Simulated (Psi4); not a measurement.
**C4H10S (isobutyl mercaptan) at B3LYP/6-31G(d) (spherical functions)**

What is the vertical ionisation energy of C4H10S (isobutyl mercaptan) at B3LYP/6-31G* (spherical functions)? 

The results are computed with Psi4 1.11.

2 further runs of the same task are left out: 2 set aside as unsound or not needed.

### Step 1. Starting point

The species is C4H10S (15 atoms), meant as a singlet with charge 0. SMILES: `CC(C)CS`. The coordinates come from a PBE0-D4/def2-TZVP relaxation. This is one conformer, not always the lowest.

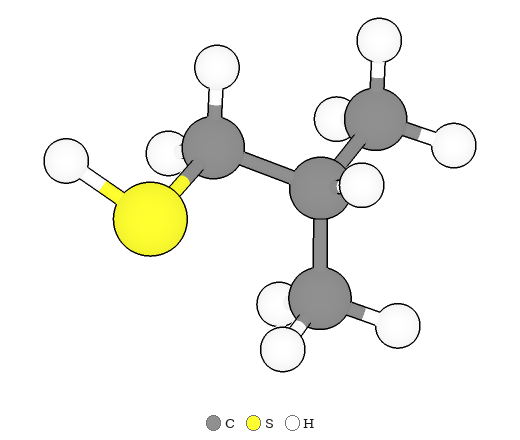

Viewed from a chosen angle; carbon grey, sulfur yellow, hydrogen white.

### Step 2. Energy and forces at B3LYP/6-31G(d) (spherical functions)

The input, job.in:

```
memory 1600 MB

molecule m {
  0 1
  C     -1.056000    -0.674500     0.878000
  C      0.232300    -0.022700     0.397700
  C      1.263900    -1.075300     0.015900
  C     -0.002200     0.908500    -0.785200
  S     -1.078400     2.294700    -0.308900
  H     -1.799000     0.064600     1.183900
  H     -1.499300    -1.281100     0.081800
  H     -0.862800    -1.330600     1.729900
  H      0.643000     0.580300     1.217100
  H      2.207500    -0.619700    -0.294600
  H      0.900500    -1.693400    -0.811100
  H      1.472000    -1.739200     0.858200
  H      0.951100     1.311200    -1.132100
  H     -0.465300     0.354500    -1.606500
  H     -0.981000     2.972600    -1.462400
  symmetry c1
}

set basis 6-31G*
set puream true
set e_convergence 1e-09
set d_convergence 1e-08
set scf_type pk
set dft_radial_points 99
set dft_spherical_points 590

gradient('b3lyp')
```

Command:

```console
$ psi4 -n 1 job.in job.out
```

job.out:

```text
[...]
  Running in c1 symmetry.
[...]
  Nuclear repulsion =  235.629546044364105
[...]
  Multiplicity = 1
[...]
  Nalpha       = 25
  Nbeta        = 25
[...]
    Number of basis functions: 94
[...]
   @RKS iter   1:  -556.23252640676446   -1.84242e-01   9.02012e-03 DIIS/ADIIS
[...]
   @RKS iter  11:  -556.63352900993982   -9.89075e-12   9.97668e-09 DIIS
[...]
    Orbital Energies [Eh]
    ---------------------
    Doubly Occupied:
       1A    -88.847118     2A    -10.204787     3A    -10.189477
       4A    -10.169568     5A    -10.164023     6A     -7.926219
       7A     -5.890451     8A     -5.886787     9A     -5.879649
      10A     -0.826401    11A     -0.751691    12A     -0.687136
      13A     -0.645645    14A     -0.563901    15A     -0.472974
      16A     -0.456924    17A     -0.435538    18A     -0.408365
      19A     -0.388644    20A     -0.378199    21A     -0.349674
      22A     -0.335439    23A     -0.332458    24A     -0.316388
      25A     -0.231298
[...]
  @RKS Final Energy:  -556.63352900993982
   => Energetics <=
    Nuclear Repulsion Energy =            235.6295460443641048
    One-Electron Energy =               -1229.4817335338241264
    Two-Electron Energy =                 478.5744164806179128
    DFT Exchange-Correlation Energy =     -41.3557580010977617
    Empirical Dispersion Energy =           0.0000000000000000
    VV10 Nonlocal Energy =                  0.0000000000000000
    Total Energy =                       -556.6335290099399344
[...]
 Multipole Moments:
 ------------------------------------------------------------------------------------
     Multipole            Electronic (a.u.)      Nuclear  (a.u.)        Total (a.u.)
 ------------------------------------------------------------------------------------
 L = 1.  Multiply by 2.5417464519 to convert [e a0] to [Debye]
 Dipole X            :         -3.0834232            3.4939736            0.4105505
 Dipole Y            :          7.3065010           -7.6655272           -0.3590263
 Dipole Z            :         -0.5731397            0.1922502           -0.3808895
 Magnitude           :                                                    0.6652280
[...]
  -Total Gradient:
     Atom            X                  Y                   Z
    ------   -----------------  -----------------  -----------------
       1        0.004161449312     0.002227478459    -0.002029910898
       2       -0.001900752262    -0.001890197099    -0.003212931227
       3       -0.003311756276     0.003318942850     0.000913564332
       4       -0.003420478095     0.002137146099     0.005139463914
       5        0.007289223833    -0.008073936096    -0.005295395243
       6        0.001656207596    -0.000842908633    -0.000942703268
       7        0.001298073217     0.001431864778     0.001306359985
       8       -0.000058612285     0.001594214575    -0.001949064558
       9       -0.000898495779    -0.000771470076    -0.001469242288
      10       -0.002306941783    -0.000605916038     0.000697501422
      11        0.000258092441     0.001591210064     0.001699893492
      12       -0.000800523561     0.001675597706    -0.001681199469
[...]
```

Run time: 41 s. Hardware: 1 thread of Intel Xeon Platinum 8488C (Sapphire Rapids), shared host; peak memory 0.89 GiB.

### Step 3. The doublet cation: the energy at UB3LYP/6-31G(d) (spherical functions)

The input, run.py:

```python
import psi4

psi4.set_memory('1600 MB')
psi4.set_num_threads(1)
psi4.core.set_output_file('psi4.out', False)

geom = psi4.geometry("""
1 2
C     -1.056000    -0.674500     0.878000
C      0.232300    -0.022700     0.397700
C      1.263900    -1.075300     0.015900
C     -0.002200     0.908500    -0.785200
S     -1.078400     2.294700    -0.308900
H     -1.799000     0.064600     1.183900
H     -1.499300    -1.281100     0.081800
H     -0.862800    -1.330600     1.729900
H      0.643000     0.580300     1.217100
H      2.207500    -0.619700    -0.294600
H      0.900500    -1.693400    -0.811100
H      1.472000    -1.739200     0.858200
H      0.951100     1.311200    -1.132100
H     -0.465300     0.354500    -1.606500
H     -0.981000     2.972600    -1.462400
units angstrom
symmetry c1
""")

psi4.set_options({
    'basis': '6-31G*',
    'reference': 'uks',
    'puream': True,
    'e_convergence': 1e-09,
    'd_convergence': 1e-08,
    'scf_type': 'pk',
    'dft_radial_points': 99,
    'dft_spherical_points': 590,
    'maxiter': 200,
})

energy_value, wavefunction = psi4.energy('b3lyp', return_wfn=True)
print(f'total energy {energy_value:.8f} hartree = {energy_value * 27.211386:.5f} eV')
```

Command:

```console
$ python run.py
```

psi4.out:

```text
[...]
  Running in c1 symmetry.
[...]
  Nuclear repulsion =  235.629546044364105
[...]
  Multiplicity = 2
[...]
  Nalpha       = 25
  Nbeta        = 24
[...]
    Number of basis functions: 94
[...]
   @UKS iter   1:  -555.92514300302344    1.23142e-01   8.81490e-03 ADIIS/DIIS
[...]
   @UKS iter  16:  -556.30308391962785   -2.16005e-12   5.22386e-09 DIIS
[...]
   @S^2 Observed:                7.533368430E-01
[...]
    Orbital Energies [Eh]
    ---------------------
    Alpha Occupied:
       1A    -89.187423     2A    -10.436515     3A    -10.370703
       4A    -10.328435     5A    -10.321190     6A     -8.262688
       7A     -6.229983     8A     -6.222329     9A     -6.218282
      10A     -1.076613    11A     -0.979901    12A     -0.875773
      13A     -0.845367    14A     -0.751065    15A     -0.703829
      16A     -0.684641    17A     -0.633047    18A     -0.603693
      19A     -0.599475    20A     -0.560205    21A     -0.547262
      22A     -0.536162    23A     -0.517189    24A     -0.502779
      25A     -0.499346
    Alpha Virtual:
[...]
  @UKS Final Energy:  -556.30308391962785
   => Energetics <=
    Nuclear Repulsion Energy =            235.6295460443641048
    One-Electron Energy =               -1218.1802938247965358
    Two-Electron Energy =                 467.3428084104049276
    DFT Exchange-Correlation Energy =     -41.0951445496003771
    Empirical Dispersion Energy =           0.0000000000000000
    VV10 Nonlocal Energy =                  0.0000000000000000
    Total Energy =                       -556.3030839196278521
[...]
 Multipole Moments:
 ------------------------------------------------------------------------------------
     Multipole            Electronic (a.u.)      Nuclear  (a.u.)        Total (a.u.)
 ------------------------------------------------------------------------------------
 L = 1.  Multiply by 2.5417464519 to convert [e a0] to [Debye]
 Dipole X            :         -3.7589057            3.4939736           -0.2649321
 Dipole Y            :          9.0176662           -7.6655272            1.3521390
 Dipole Z            :         -1.1456292            0.1922502           -0.9533790
 Magnitude           :                                                    1.6755298
[...]
```

Standard output:

```text
total energy -556.30308392 hartree = -15137.77795 eV
```

It took 62 s on 1 thread of Intel Xeon Platinum 8488C (Sapphire Rapids), shared host; peak memory 0.89 GiB.

### Step 4. Summary of results

Level: B3LYP/6-31G* (spherical functions).

| quantity | value |
| --- | --- |
| singlet C4H10S: total energy | -556.63353 Eh |
| singlet C4H10S: dipole moment | 1.69 D |
| singlet C4H10S: HOMO energy | -6.29 eV |
| singlet C4H10S: LUMO energy | 0.87 eV |
| singlet C4H10S: HOMO–LUMO gap | 7.17 eV |
| singlet C4H10S: largest force on an atom | 0.622 eV/Å |
| doublet cation: total energy | -556.30308 Eh |
| doublet cation: HOMO energy (highest over α and β) | -13.58 eV |
| doublet cation: LUMO energy (lowest over α and β) | -11.60 eV |
| doublet cation: ⟨S²⟩ | 0.753 |
| vertical ionisation energy (to the doublet cation) | 8.992 eV |

What this shows: The vertical ionisation energy comes to 8.99 eV (868 kJ/mol). The largest force (singlet C4H10S) is 0.62 eV/Å: the shape isn't a stationary point for this species at this level. −ε(HOMO) before ionisation, 6.29 eV, is 2.70 eV below this ionisation energy.
